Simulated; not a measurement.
Po⁷⁺ (Z = 84, 77 electrons) in the configuration [Xe] 4f14 5d9 (high spin). Theory: scalar-relativistic Kohn-Sham, PBE, spin-polarised, spherical densities, finite nucleus (computed with the in-house radial solver).

Wanted: the electron density ρ(r) on a logarithmic scale.

The density falls from 1.5×10⁶ electrons/bohr³ at the inner end (r = 0.00060 bohr) to 0.001 at r = 2.60 bohr, a common measure of the size of an atom or ion. The steps in the slope mark the shells; the radial density has its minima at 0.020, 0.085 and 0.24 bohr.

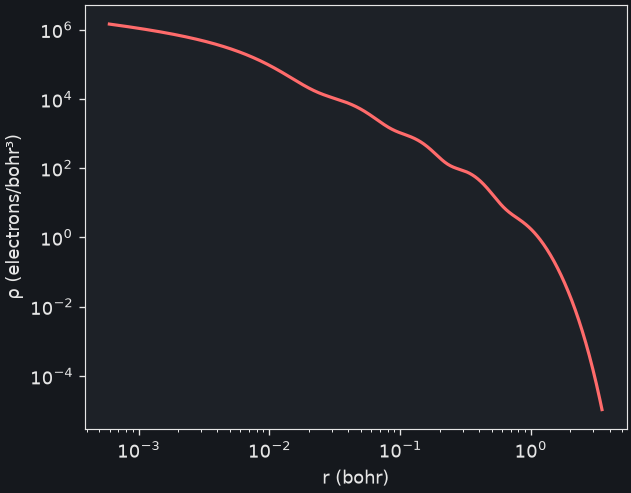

Timing: the run behind this took 0.3 s on one thread (processor not recorded).
